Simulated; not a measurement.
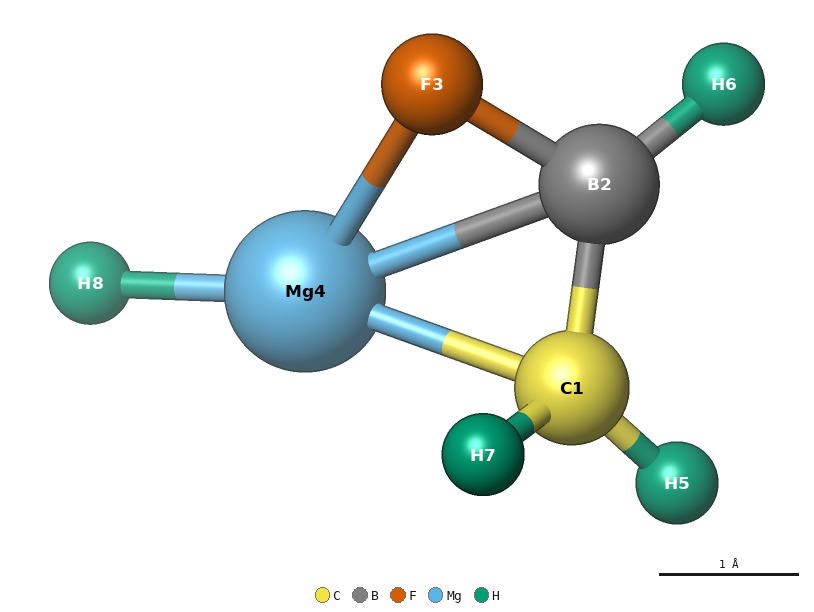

Orthographic view. Atoms fade into the background with distance from the viewer. The geometry was computed by an optimisation with PBE-D4/def2-SVP. No frequency run is at hand to confirm it as a minimum.

Write a Z-matrix (Å, degrees) in the order of the atom numbers, with these reference atoms: 2 to 1; 3 to 2, 1; 4 to 3, 2, 1; 5 to 1, 2, 3; 6 to 2, 3, 4; 7 to 1, 5, 2; 8 to 4, 3, 2.

```
C  
B    1   1.482
F    2   1.449   1   113.1
Mg   3   2.159   2    82.4   1   -38.8
H    1   1.101   2   122.7   3   170.0
H    2   1.214   3   113.2   4   130.9
H    1   1.116   5   112.3   2  -151.8
H    4   1.701   3   127.1   2  -163.0
```

Run time: a run of the calculation behind this (8 atoms in its input) took 99 s of wall time on 2 threads of Arm Neoverse V1. The host was shared, and the program was a development build.
